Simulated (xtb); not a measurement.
Energy and gradient calculation, with input and output: CH$_{6}$N$_{2}$OSi

The run: energy and gradient calculation of CH$_{6}$N$_{2}$OSi, SMILES NC(O)=N[SiH3]. Method and program: GFN-FF (xtb 6.7.1).

The geometry was optimised with GFN2-xTB.

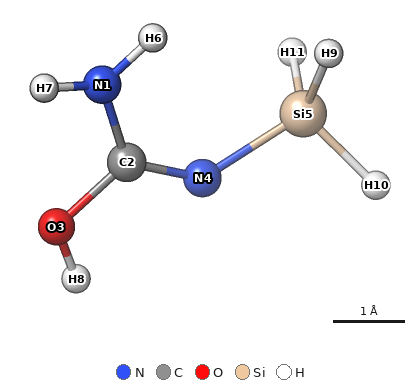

Figure 1. The structure as given in the input (ball-and-stick view, seen at a tilt; atoms are numbered from 1 in the order of the input). Bond lengths as drawn: C–N 1.26 to 1.36 Å, C–O 1.35 Å, H–N 1.00 to 1.01 Å, H–O 0.97 Å, H–Si 1.46 to 1.48 Å and N–Si 1.71 Å.

Results in brief

```tsv
quantity	value
outcome	converged
total energy	−1.591683 hartree
dispersion energy	−0.004673 hartree
largest force	1.409 eV/Å
dipole moment	2.57 D
hardware	1 thread of Intel Xeon @ 2.50GHz (Skylake/Cascade Lake), 160 GiB of memory available, shared host
peak memory	0.071 GiB
```

The input (struc.xyz)
```
11

N     -1.04903     0.04722     1.25979
C      0.02404    -0.61458     0.75690
O      0.40934    -1.62197     1.57083
N      0.63177    -0.41093    -0.32862
Si     0.41385     0.72832    -1.58393
H     -1.31170     0.91634     0.83411
H     -1.30933    -0.12769     2.21505
H      1.13838    -2.09123     1.14387
H     -0.08989     2.04346    -1.14238
H      1.75083     0.87875    -2.14914
H     -0.54275     0.19532    -2.55599
```

Launch command:
```bash
xtb struc.xyz --grad --gff > run.log 2> xtb.err
```

The program's output
```
* xtb version 6.7.1
   ID    Z sym.   atoms
    1    7 N      1, 4
    2    6 C      2
    3    8 O      3
    4   14 Si     5
    5    1 H      6-11

           -------------------------------------------------
          |                Calculation Setup                |
           -------------------------------------------------

          program call               : xtb struc.xyz --grad --gff
          coordinate file            : struc.xyz
          omp threads                :                     1

          ==================== Thresholds ====================
          CN  :   150.00000
          rep :   500.00000
          disp:  2500.00000
          HB1 :   250.00000
          HB2 :   450.00000

          Pauling EN used:
          Z : 1  EN :  2.20
          Z : 6  EN :  2.55
          Z : 7  EN :  3.04
          Z : 8  EN :  3.44
          Z :14  EN :  1.90
          electric field strengths (au): 0.000

           -------------------------------------------------
          |           Force Field Initialization            |
           -------------------------------------------------

          distances ...
          ----------------------------------------
          generating topology and atomic info file ...
          pair mat ...
          computing topology distances matrix with Floyd-Warshall algo ...
          making topology EEQ charges ...
          #fragments for EEQ constrain: 1
          ----------------------------------------
          generating topology and atomic info file ...
          pair mat ...
          computing topology distances matrix with Floyd-Warshall algo ...
          making topology EEQ charges ...
          #fragments for EEQ constrain: 1
          rings ...
          # BATM   44
          # H in HB   6

  atom   neighbors  erfCN metchar sp-hybrid imet pi  qest     coordinates
    1  N       3    2.79   0.00         3    0    1  -0.288   -1.982379    0.089233    2.380658
    2  C       3    2.84   0.00         2    0    1   0.207    0.045429   -1.161388    1.430334
    3  O       2    1.92   0.00         3    0    1  -0.428    0.773540   -3.065079    2.968438
    4  N       2    1.93   0.00         2    0    1  -0.240    1.193872   -0.776545   -0.621002
    5  Si      4    3.50   0.06         3    0    0   0.166    0.782063    1.376325   -2.993194
    6  H       1    0.98   0.00         0    0    0   0.146   -2.478754    1.731632    1.576239
    7  H       1    0.98   0.00         0    0    0   0.146   -2.474275   -0.241299    4.185838
    8  H       1    0.97   0.00         0    0    0   0.240    2.151226   -3.951852    2.161601
    9  H       1    0.96   0.01         0    0    0   0.017   -0.169867    3.861580   -2.158785
   10  H       1    0.96   0.01         0    0    0   0.017    3.308589    1.660597   -4.061286
   11  H       1    0.96   0.01         0    0    0   0.017   -1.025649    0.369101   -4.830121

          #atoms :   11
          #bonds :   10
          #angl  :   14
          #tors  :   13
          #nmol  :   1
          #optfrag :   1
           -------------------------------------------------
          |                   G F N - F F                   |
          |          A general generic force-field          |
          |                  Version 1.0.3                  |
           -------------------------------------------------
          Number of HB bonds (bound hydrogen)     126
          Number of HB bonds (unbound hydrogen)   90
          Number of XB bonds                      0

 E+G (total)                   0 d,  0 h,  0 min,  0.000 sec
 distance/D3 list               ...        0 min,  0.000 sec (  0.633%)
 non bonded repulsion           ...        0 min,  0.000 sec ( 20.770%)
 dCN                            ...        0 min,  0.000 sec (  3.952%)
 EEQ energy and q               ...        0 min,  0.000 sec (  6.982%)
 D3                             ...        0 min,  0.000 sec (  8.613%)
 EEQ gradient                   ...        0 min,  0.000 sec (  1.954%)
 bonds                          ...        0 min,  0.000 sec ( 11.587%)
 bend and torsion               ...        0 min,  0.000 sec (  9.128%)
 bonded ATM                     ...        0 min,  0.000 sec (  5.133%)
 HB/XB (incl list setup)        ...        0 min,  0.000 sec ( 26.422%)

         :::::::::::::::::::::::::::::::::::::::::::::::::::::
         ::                     SUMMARY                     ::
         :::::::::::::::::::::::::::::::::::::::::::::::::::::
         :: total energy              -1.591682850788 Eh    ::
         :: gradient norm              0.046717934940 Eh/a0 ::
         ::.................................................::
         :: bond energy               -1.608808633408 Eh    ::
         :: angle energy               0.028452281945 Eh    ::
         :: torsion energy             0.001019086690 Eh    ::
         :: repulsion energy           0.098248135188 Eh    ::
         :: electrostat energy        -0.106275803542 Eh    ::
         :: dispersion energy         -0.004672583197 Eh    ::
         :: HB energy                 -0.000001040514 Eh    ::
         :: XB energy                  0.000000000000 Eh    ::
         :: bonded atm energy          0.000355706049 Eh    ::
         :: external energy            0.000000000000 Eh    ::
         :: add. restraining           0.000000000000 Eh    ::
         :: total charge               0.000000000000 e     ::
         :::::::::::::::::::::::::::::::::::::::::::::::::::::

           -------------------------------------------------
          |                Property Printout                |
           -------------------------------------------------

molecular dipole:
                 x           y           z       tot (Debye)
 q only:       -0.089       0.769      -0.652       2.574

           -------------------------------------------------
          | TOTAL ENERGY               -1.591682850788 Eh   |
          | GRADIENT NORM               0.046717934940 Eh/α |
           -------------------------------------------------
########################################################################
[WARNING] Runtime exception occurred
-1- gfnff_setup: Could not read topology file.
########################################################################

------------------------------------------------------------------------
------------------------------------------------------------------------
 total:
 *  cpu-time:     0 d,  0 h,  0 min,  0.005 sec
 * ratio c/w:     0.986 speedup
 SCF:
 *  cpu-time:     0 d,  0 h,  0 min,  0.001 sec
 * ratio c/w:     0.963 speedup
```

Standard error
```
normal termination of xtb
```
